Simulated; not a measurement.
## Run report: C3H9B, molecular dynamics (part 2 of 3)

Continued. System: C3H9B. Method: RKS PBE0-D4/def2-SVP.

Geometry of the input (Å):
```
B  -0.3200  0.0071  -0.1162
C  1.0689  0.6262  0.8025
C  -1.5725  0.1381  0.5843
H  0.0378  -0.2262  1.1002
C  0.1227  -0.7078  -1.4410
H  1.9252  -0.0461  0.7975
H  1.2552  1.4316  0.0886
H  0.9519  1.0906  1.7843
H  -1.6789  0.6412  1.5424
H  -2.5005  -0.2914  0.2126
H  0.6415  -0.0198  -2.1177
H  -0.7411  -1.1038  -1.9796
H  0.8100  -1.5398  -1.2577
```

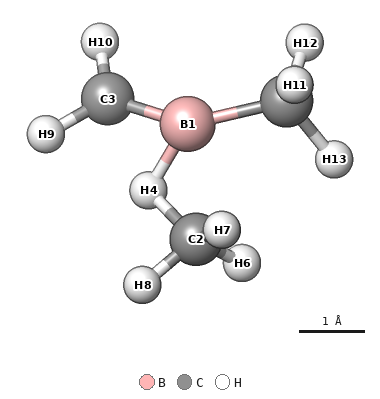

**Figure 1.** The geometry at step 15 of the log (ball-and-stick view, seen at a tilt; atoms are numbered from 1 in the order of the input).

Trajectory as extended XYZ, continued:
```
13
Properties=species:S:1:pos:R:3:forces:R:3 step=5 time_fs=5.0 energy=-3923.07333 temperature=720.9
B    -0.3639    0.0223   -0.1496    0.3270   0.4328   1.7178
C     1.0602    0.5744    0.7546    1.6724   1.0622   1.2189
C    -1.5985    0.1259    0.6095   -0.6923   0.5243   0.8436
H     0.0566    0.0423    1.2501   -0.5866  -0.6094  -1.6018
C     0.1605   -0.6709   -1.4032    1.4837  -2.4803  -2.6171
H     1.9256   -0.1194    0.8634   -0.7638  -0.1913  -0.1309
H     1.4474    1.3279    0.0178   -0.8283  -0.1097   0.6000
H     0.9637    1.0542    1.7721    0.4960   0.4380  -0.5920
H    -1.7424    0.7717    1.5368    0.3966  -0.7425  -0.9713
H    -2.5536   -0.3775    0.3483    0.4434   0.2656  -0.1401
H     0.6609   -0.1192   -2.2504   -0.6216   0.6775   0.8805
H    -0.7928   -1.0826   -1.9494    1.8924  -0.2745   0.8984
H     1.1681   -1.4017   -1.2411   -3.2189   1.0073  -0.1063
13
Properties=species:S:1:pos:R:3:forces:R:3 step=6 time_fs=6.0 energy=-3923.23253 temperature=823.9
B    -0.3716    0.0262   -0.1523    0.2194   0.4601   1.6217
C     1.0617    0.5662    0.7478    1.5676   1.0685   1.2088
C    -1.6045    0.1258    0.6181   -0.6919  -0.2808  -0.3386
H     0.0473    0.0844    1.2378   -0.6375  -0.7336  -1.4638
C     0.1693   -0.6717   -1.3993    2.1449  -1.0240  -2.6953
H     1.9066   -0.1368    0.8739   -0.6071  -0.3909  -0.1397
H     1.4660    1.3024    0.0202   -0.7515   0.1169   0.3333
H     0.9780    1.0551    1.7499    0.4843   0.5691  -0.2702
H    -1.7435    0.7711    1.4959    0.2463  -0.0662   0.0680
H    -2.5664   -0.3947    0.3688    0.7378   0.4237  -0.1077
H     0.6672   -0.1036   -2.2827   -0.9993   0.3321   1.5106
H    -0.7425   -1.0773   -1.9115    0.8995  -0.8235   0.2451
H     1.1524   -1.3364   -1.2431   -2.6125   0.3487   0.0278
13
Properties=species:S:1:pos:R:3:forces:R:3 step=7 time_fs=7.0 energy=-3923.28594 temperature=854.3
B    -0.3791    0.0305   -0.1535    0.1006   0.4258   1.3668
C     1.0645    0.5588    0.7419    1.2789   1.0169   1.2366
C    -1.6110    0.1254    0.6264   -0.4389  -1.1855  -1.6703
H     0.0318    0.1195    1.2115   -0.6199  -0.8046  -1.2082
C     0.1798   -0.6734   -1.3975    2.1874   1.0560  -2.1925
H     1.8817   -0.1579    0.8831   -0.3824  -0.6087  -0.1402
H     1.4775    1.2780    0.0257   -0.5650   0.3946  -0.0598
H     0.9969    1.0614    1.7251    0.4303   0.6552   0.0761
H    -1.7423    0.7698    1.4556    0.0461   0.8284   1.3066
H    -2.5721   -0.4079    0.3883    0.8158   0.4705  -0.1207
H     0.6640   -0.0848   -2.3005   -1.1632   0.1420   1.7834
H    -0.6835   -1.0798   -1.8712   -0.6160  -1.5980  -0.6746
H     1.1117   -1.2678   -1.2449   -1.0736  -0.7925   0.2968
13
Properties=species:S:1:pos:R:3:forces:R:3 step=8 time_fs=8.0 energy=-3923.12939 temperature=753.1
B    -0.3866    0.0352   -0.1535   -0.0085   0.3216   0.9428
C     1.0683    0.5522    0.7370    0.8999   0.9505   1.3180
C    -1.6179    0.1241    0.6334   -0.0473  -1.7115  -2.5295
H     0.0104    0.1469    1.1737   -0.4992  -0.8078  -0.8080
C     0.1921   -0.6743   -1.3976    0.7256   3.6804  -1.6714
H     1.8533   -0.1849    0.8908   -0.1780  -0.7626  -0.1456
H     1.4835    1.2574    0.0307   -0.3124   0.6320  -0.4833
H     1.0200    1.0740    1.7011    0.3359   0.6518   0.3460
H    -1.7406    0.7765    1.4279   -0.0992   1.4788   2.1320
H    -2.5699   -0.4166    0.4067    0.6572   0.3884  -0.1732
H     0.6496   -0.0647   -2.3012   -1.1559   0.0537   1.7611
H    -0.6304   -1.0977   -1.8374   -2.0526  -2.3497  -1.4884
H     1.0607   -1.2067   -1.2438    1.7347  -2.5257   0.7994
13
Properties=species:S:1:pos:R:3:forces:R:3 step=9 time_fs=9.0 energy=-3923.01163 temperature=691.1
B    -0.3940    0.0402   -0.1527   -0.0984   0.1560   0.3497
C     1.0728    0.5464    0.7331    0.5701   0.9379   1.4092
C    -1.6249    0.1215    0.6383    0.3579  -1.3126  -2.3239
H    -0.0158    0.1666    1.1281   -0.2577  -0.7406  -0.2217
C     0.2049   -0.6722   -1.3989   -2.0918   5.4317  -1.6453
H     1.8231   -0.2191    0.8972   -0.0768  -0.7587  -0.1712
H     1.4866    1.2428    0.0310   -0.0757   0.7071  -0.7939
H     1.0463    1.0929    1.6804    0.2086   0.5260   0.4593
H    -1.7399    0.7973    1.4205   -0.0990   1.3324   1.9530
H    -2.5615   -0.4216    0.4233    0.2793   0.1815  -0.2542
H     0.6242   -0.0440   -2.2851   -0.9890   0.0589   1.4675
H    -0.5970   -1.1380   -1.8179   -2.2781  -2.4627  -1.5988
H     1.0264   -1.1698   -1.2351    4.5507  -4.0570   1.3703
13
Properties=species:S:1:pos:R:3:forces:R:3 step=10 time_fs=10.0 energy=-3923.32063 temperature=887.8
B    -0.4016    0.0453   -0.1516   -0.1784  -0.0463  -0.3808
C     1.0778    0.5413    0.7304    0.3978   1.0306   1.4243
C    -1.6315    0.1177    0.6414    0.7438  -0.1088  -1.2845
H    -0.0445    0.1792    1.0804    0.0863  -0.6150   0.5631
C     0.2161   -0.6657   -1.4016   -3.3445   4.1111  -1.4685
H     1.7921   -0.2606    0.9020   -0.1044  -0.5429  -0.2215
H     1.4889    1.2350    0.0237    0.0648   0.5346  -0.8680
H     1.0745    1.1168    1.6640    0.0634   0.2823   0.4004
H    -1.7401    0.8309    1.4319    0.0001   0.4581   0.9759
H    -2.5504   -0.4248    0.4376   -0.2314  -0.1041  -0.3409
H     0.5893   -0.0228   -2.2549   -0.6474   0.2199   0.8571
H    -0.5854   -1.2019   -1.8136   -1.1221  -1.6218  -0.9780
H     1.0356   -1.1718   -1.2133    4.2719  -3.5978   1.3214
13
Properties=species:S:1:pos:R:3:forces:R:3 step=11 time_fs=11.0 energy=-3923.66473 temperature=1105.0
B    -0.4093    0.0504   -0.1508   -0.2383  -0.2631  -1.1522
C     1.0831    0.5370    0.7288    0.3789   1.2061   1.3054
C    -1.6376    0.1139    0.6435    1.0518   1.1987  -0.1665
H    -0.0724    0.1859    1.0381    0.4686  -0.4599   1.4474
C     0.2246   -0.6559   -1.4055   -2.4795   0.4069  -0.4265
H     1.7602   -0.3073    0.9046   -0.2094  -0.1441  -0.2829
H     1.4919    1.2324    0.0082    0.0868   0.1444  -0.6896
H     1.1034    1.1433    1.6515   -0.0776  -0.0295   0.2283
H    -1.7403    0.8689    1.4526    0.0893  -0.5571  -0.0954
H    -2.5416   -0.4290    0.4486   -0.6862  -0.3589  -0.3955
H     0.5482    0.0006   -2.2165   -0.1545   0.6019  -0.0775
H    -0.5845   -1.2814   -1.8188    0.3419  -0.2956  -0.2155
H     1.0856   -1.2082   -1.1788    1.4283  -1.4497   0.5205
13
Properties=species:S:1:pos:R:3:forces:R:3 step=12 time_fs=12.0 energy=-3923.52922 temperature=1025.0
B    -0.4172    0.0552   -0.1510   -0.2380  -0.4630  -1.7507
C     1.0887    0.5338    0.7283    0.4134   1.3768   1.0732
C    -1.6428    0.1110    0.6454    1.1201   2.0565   0.5658
H    -0.0957    0.1882    1.0097    0.7871  -0.3208   2.1663
C     0.2311   -0.6458   -1.4097   -1.6084  -3.0748   0.9352
H     1.7263   -0.3554    0.9046   -0.3013   0.3358  -0.3304
H     1.4956    1.2311   -0.0140    0.0311  -0.3280  -0.3574
H     1.1315    1.1696    1.6412   -0.1872  -0.3355   0.0359
H    -1.7397    0.9015    1.4724    0.1199  -1.2984  -0.8434
H    -2.5393   -0.4367    0.4558   -0.8565  -0.4452  -0.3790
H     0.5056    0.0296   -2.1789    0.3403   1.0767  -1.0722
H    -0.5803   -1.3636   -1.8259    1.3336   0.9190   0.2967
H     1.1494   -1.2585   -1.1393   -0.9540   0.5010  -0.3402
13
Properties=species:S:1:pos:R:3:forces:R:3 step=13 time_fs=13.0 energy=-3923.14990 temperature=777.2
B    -0.4253    0.0596   -0.1528   -0.1439  -0.6027  -1.8987
C     1.0946    0.5316    0.7286    0.3906   1.4569   0.7995
C    -1.6471    0.1098    0.6478    0.8629   2.3001   0.8409
H    -0.1115    0.1874    1.0019    0.9436  -0.2397   2.3861
C     0.2363   -0.6382   -1.4132   -1.1549  -5.0584   1.7449
H     1.6895   -0.4002    0.9013   -0.3048   0.7762  -0.3408
H     1.4997    1.2266   -0.0396   -0.0444  -0.7336  -0.0058
H     1.1579    1.1927    1.6312   -0.2430  -0.5697  -0.0984
H    -1.7379    0.9218    1.4841    0.0957  -1.6647  -1.2039
H    -2.5452   -0.4486    0.4593   -0.6438  -0.2967  -0.2814
H     0.4663    0.0690   -2.1515    0.6111   1.1961  -1.5579
H    -0.5634   -1.4371   -1.8303    1.7633   1.7752   0.5287
H     1.2040   -1.3039   -1.1031   -2.1325   1.6610  -0.9132
13
Properties=species:S:1:pos:R:3:forces:R:3 step=14 time_fs=14.0 energy=-3922.91150 temperature=613.0
B    -0.4336    0.0635   -0.1563    0.0322  -0.6693  -1.5005
C     1.1008    0.5306    0.7296    0.2436   1.4075   0.5484
C    -1.6507    0.1105    0.6509    0.4095   2.0132   0.7308
H    -0.1183    0.1843    1.0171    0.9118  -0.2180   1.9747
C     0.2406   -0.6346   -1.4152   -0.7811  -5.3907   1.6487
H     1.6497   -0.4376    0.8949   -0.1892   1.0800  -0.3039
H     1.5034    1.2152   -0.0652   -0.1005  -0.9802   0.2643
H     1.1819    1.2104    1.6203   -0.2357  -0.6911  -0.1316
H    -1.7352    0.9260    1.4842    0.0301  -1.6699  -1.2138
H    -2.5572   -0.4634    0.4602   -0.1725   0.0186  -0.1353
H     0.4328    0.1199   -2.1390    0.6076   0.5978  -1.2277
H    -0.5296   -1.4936   -1.8295    1.7775   2.2628   0.5638
H     1.2382   -1.3335   -1.0756   -2.5334   2.2394  -1.2179
13
Properties=species:S:1:pos:R:3:forces:R:3 step=15 time_fs=15.0 energy=-3922.90646 temperature=604.8
B    -0.4418    0.0668   -0.1611    0.2280  -0.6961  -0.7662
C     1.1073    0.5307    0.7310   -0.0453   1.2331   0.3520
C    -1.6540    0.1127    0.6545   -0.0043   1.3326   0.2829
H    -0.1164    0.1791    1.0511    0.7525  -0.2127   1.1344
C     0.2442   -0.6353   -1.4159   -0.4072  -4.5884   1.0706
H     1.6082   -0.4647    0.8855    0.0369   1.1878  -0.2217
H     1.5061    1.1943   -0.0883   -0.1194  -1.0366   0.3986
H     1.2037    1.2214    1.6081   -0.1709  -0.6848  -0.0528
H    -1.7323    0.9143    1.4728   -0.0671  -1.3127  -0.8755
H    -2.5709   -0.4780    0.4598    0.3262   0.3605   0.0083
H     0.4051    0.1765   -2.1383    0.5020  -0.4646  -0.4514
H    -0.4788   -1.5284   -1.8234    1.4842   2.4067   0.4544
H     1.2481   -1.3417   -1.0598   -2.5156   2.4752  -1.3335
13
Properties=species:S:1:pos:R:3:forces:R:3 step=16 time_fs=16.0 energy=-3923.03618 temperature=689.9
B    -0.4498    0.0695   -0.1666    0.3759  -0.7254  -0.0087
C     1.1137    0.5319    0.7327   -0.4541   0.9672   0.2242
C    -1.6573    0.1161    0.6584   -0.2089   0.3489  -0.5061
H    -0.1072    0.1719    1.0960    0.5516  -0.1800   0.1998
C     0.2475   -0.6398   -1.4158   -0.0854  -3.1917   0.5894
H     1.5670   -0.4805    0.8739    0.3417   1.0763  -0.1031
H     1.5076    1.1636   -0.1076   -0.0953  -0.9106   0.3764
H     1.2238    1.2259    1.5954   -0.0639  -0.5594   0.1211
H    -1.7299    0.8901    1.4530   -0.1865  -0.5725  -0.1575
H    -2.5815   -0.4891    0.4594    0.6752   0.6133   0.1095
H     0.3823    0.2286   -2.1419    0.4345  -1.4651   0.2536
H    -0.4138   -1.5402   -1.8129    0.8868   2.1436   0.1865
H     1.2340   -1.3261   -1.0567   -2.1716   2.4554  -1.2849
13
Properties=species:S:1:pos:R:3:forces:R:3 step=17 time_fs=17.0 energy=-3923.15657 temperature=767.1
B    -0.4575    0.0715   -0.1721    0.4468  -0.7777   0.5843
C     1.1197    0.5338    0.7346   -0.9289   0.6613   0.1783
C    -1.6608    0.1197    0.6618   -0.1571  -0.7964  -1.5596
H    -0.0928    0.1630    1.1428    0.3650  -0.1049  -0.5999
C     0.2508   -0.6468   -1.4152    0.0635  -1.2114   0.4272
H     1.5291   -0.4859    0.8614    0.6800   0.7611   0.0389
H     1.5082    1.1241   -0.1233   -0.0313  -0.6361   0.2061
H     1.2433    1.2250    1.5838    0.0652  -0.3492   0.3443
H    -1.7294    0.8603    1.4317   -0.3079   0.4644   0.8733
H    -2.5856   -0.4944    0.4601    0.7925   0.7162   0.1477
H     0.3636    0.2667   -2.1431    0.4241  -2.1248   0.6768
H    -0.3403   -1.5314   -1.8007   -0.0749   1.2989  -0.3081
H     1.1990   -1.2870   -1.0660   -1.3370   2.0986  -1.0093
13
Properties=species:S:1:pos:R:3:forces:R:3 step=18 time_fs=18.0 energy=-3923.11359 temperature=732.7
B    -0.4648    0.0728   -0.1771    0.4507  -0.8524   0.9741
C     1.1250    0.5362    0.7367   -1.3857   0.3729   0.2255
C    -1.6644    0.1226    0.6640    0.1055  -1.6766  -2.4742
H    -0.0749    0.1531    1.1838    0.2168   0.0042  -1.1852
C     0.2541   -0.6548   -1.4143   -0.3503   1.6159   0.4712
H     1.4977   -0.4840    0.8493    0.9980   0.3136   0.1878
H     1.5086    1.0785   -0.1371    0.0547  -0.2767  -0.0601
H     1.2635    1.2208    1.5756    0.1920  -0.1154   0.5410
H    -1.7318    0.8350    1.4187   -0.3871   1.3924   1.8190
H    -2.5822   -0.4928    0.4623    0.6534   0.6449   0.1152
H     0.3489    0.2844   -2.1378    0.4424  -2.3990   0.8184
H    -0.2675   -1.5102   -1.7914   -1.3529  -0.2268  -1.0652
H     1.1513   -1.2278   -1.0849    0.3624   1.2028  -0.3674
13
Properties=species:S:1:pos:R:3:forces:R:3 step=19 time_fs=19.0 energy=-3922.86606 temperature=570.3
B    -0.4717    0.0734   -0.1812    0.4121  -0.9337   1.1963
C     1.1292    0.5389    0.7389   -1.7109   0.1396   0.3503
C    -1.6679    0.1243    0.6643    0.4858  -1.6708  -2.5855
H    -0.0549    0.1432    1.2135    0.1179   0.1309  -1.5584
C     0.2571   -0.6615   -1.4129   -1.9680   4.7908   0.3771
H     1.4758   -0.4792    0.8389    1.2388  -0.1278   0.3242
H     1.5094    1.0303   -0.1514    0.1242   0.0764  -0.3092
H     1.2854    1.2154    1.5726    0.2882   0.0672   0.6227
H    -1.7379    0.8230    1.4231   -0.3670   1.5906   2.0183
H    -2.5725   -0.4850    0.4655    0.2656   0.4013   0.0146
H     0.3385    0.2792   -2.1246    0.4626  -2.2811   0.6997
H    -0.2076   -1.4912   -1.7922   -2.4806  -1.9084  -1.8418
H     1.1070   -1.1572   -1.1074    3.1314  -0.2750   0.6916
13
Properties=species:S:1:pos:R:3:forces:R:3 step=20 time_fs=20.0 energy=-3922.71550 temperature=484.1
B    -0.4782    0.0731   -0.1843    0.3435  -0.9929   1.3052
C     1.1320    0.5418    0.7413   -1.7830  -0.0493   0.4914
C    -1.6710    0.1245    0.6624    0.8853  -0.6921  -1.7119
H    -0.0338    0.1346    1.2283    0.0747   0.2577  -1.7425
C     0.2586   -0.6643   -1.4113   -4.1469   5.9792   0.0747
H     1.4658   -0.4755    0.8317    1.3530  -0.3896   0.4307
H     1.5115    0.9828   -0.1686    0.1281   0.3367  -0.3940
H     1.3102    1.2107    1.5755    0.3256   0.1444   0.5304
H    -1.7475    0.8263    1.4469   -0.2354   0.9247   1.2751
H    -2.5602   -0.4734    0.4688   -0.2996   0.0375  -0.1327
H     0.3326    0.2522   -2.1048    0.4657  -1.6881   0.2698
H    -0.1715   -1.4904   -1.8107   -2.6523  -2.4154  -1.9851
H     1.0927   -1.0891   -1.1232    5.5414  -1.4529   1.5891
13
Properties=species:S:1:pos:R:3:forces:R:3 step=21 time_fs=21.0 energy=-3923.00916 temperature=666.3
B    -0.4844    0.0719   -0.1862    0.2460  -1.0108   1.3310
C     1.1334    0.5446    0.7442   -1.5226  -0.2450   0.5707
C    -1.6734    0.1243    0.6592    1.1729   0.5851  -0.4490
H    -0.0120    0.1284    1.2264    0.0813   0.3673  -1.7509
C     0.2567   -0.6623   -1.4096   -4.0564   3.3705   0.3521
H     1.4688   -0.4756    0.8286    1.3149  -0.3583   0.4953
H     1.5148    0.9386   -0.1897    0.0391   0.4735  -0.2220
H     1.3380    1.2074    1.5834    0.2840   0.1140   0.2749
H    -1.7593    0.8384    1.4829   -0.0483  -0.0588   0.1401
H    -2.5508   -0.4614    0.4709   -0.8510  -0.3116  -0.2789
H     0.3311    0.2090   -2.0824    0.4550  -0.5070  -0.5774
H    -0.1608   -1.5128   -1.8483   -1.7814  -1.2904  -1.1961
H     1.1314   -1.0350   -1.1238    4.6664  -1.1285   1.3102
13
Properties=species:S:1:pos:R:3:forces:R:3 step=22 time_fs=22.0 energy=-3923.29817 temperature=852.0
B    -0.4904    0.0699   -0.1869    0.1363  -1.0025   1.2516
C     1.1335    0.5472    0.7476   -0.9367  -0.4824   0.5474
C    -1.6749    0.1245    0.6556    1.1463   1.4688   0.5715
H     0.0106    0.1258    1.2078    0.1122   0.4409  -1.5795
C     0.2515   -0.6576   -1.4077   -1.8007  -0.7954   1.3063
H     1.4843   -0.4791    0.8302    1.1332  -0.0639   0.5130
H     1.5184    0.8988   -0.2128   -0.1212   0.5259   0.1645
H     1.3686    1.2052    1.5940    0.1614   0.0227  -0.0659
H    -1.7717    0.8499    1.5202    0.1301  -0.8429  -0.8109
H    -2.5496   -0.4525    0.4704   -1.1115  -0.4635  -0.3655
H     0.3339    0.1609   -2.0655    0.4673   1.0792  -1.7599
H    -0.1671   -1.5475   -1.8972   -0.6715   0.3124  -0.0418
H     1.2148   -0.9917   -1.1118    1.3548  -0.1993   0.2693
13
Properties=species:S:1:pos:R:3:forces:R:3 step=23 time_fs=23.0 energy=-3923.20492 temperature=803.9
B    -0.4963    0.0669   -0.1865    0.0297  -0.9922   1.0273
C     1.1329    0.5494    0.7514   -0.1022  -0.7346   0.4332
C    -1.6754    0.1258    0.6525    0.6841   1.7147   1.1238
H     0.0343    0.1274    1.1740    0.1171   0.4582  -1.2116
C     0.2449   -0.6536   -1.4046    0.2010  -3.5504   1.9083
H     1.5107   -0.4832    0.8368    0.8473   0.3466   0.4869
H     1.5209    0.8641   -0.2344   -0.2942   0.5584   0.6108
H     1.4007    1.2032    1.6040   -0.0244  -0.0662  -0.3904
H    -1.7827    0.8534    1.5497    0.2688  -1.2707  -1.3746
H    -2.5590   -0.4479    0.4663   -0.9156  -0.3236  -0.3635
H     0.3412    0.1232   -2.0655    0.4783   2.2166  -2.6298
H    -0.1799   -1.5793   -1.9466    0.1277   1.4432   0.9095
H     1.3112   -0.9502   -1.0973   -1.4175   0.2001  -0.5300
13
Properties=species:S:1:pos:R:3:forces:R:3 step=24 time_fs=24.0 energy=-3923.01141 temperature=677.0
B    -0.5021    0.0631   -0.1851   -0.0858  -0.9917   0.6486
C     1.1322    0.5511    0.7555    0.8866  -0.9309   0.2636
C    -1.6754    0.1286    0.6502   -0.0749   1.4381   1.2383
H     0.0591    0.1333    1.1287    0.0296   0.3986  -0.6421
C     0.2385   -0.6524   -1.4001    1.4154  -3.8710   1.2871
H     1.5452   -0.4840    0.8480    0.5103   0.7108   0.4275
H     1.5206    0.8348   -0.2501   -0.4179   0.6145   0.9506
H     1.4326    1.2006    1.6103   -0.2408  -0.1013  -0.6159
H    -1.7913    0.8447    1.5661    0.3575  -1.3652  -1.5498
H    -2.5771   -0.4465    0.4587   -0.3717   0.0201  -0.2959
H     0.3531    0.1067   -2.0906    0.3465   1.9926  -2.3207
H    -0.1914   -1.5972   -1.9872    0.5667   1.9607   1.5159
H     1.3940   -0.9069   -1.0879   -2.9216   0.1248  -0.9072
```

Cost: a run of the calculation behind this (13 atoms in its input) took 48 s (wall time) on 4 threads of Arm Neoverse V1. Launch command: `dft run in.yaml --threads 4 --pin off --events-out ev --progress --plain --max-ram 9574MiB`. The host was shared with other jobs. The program was a development build.
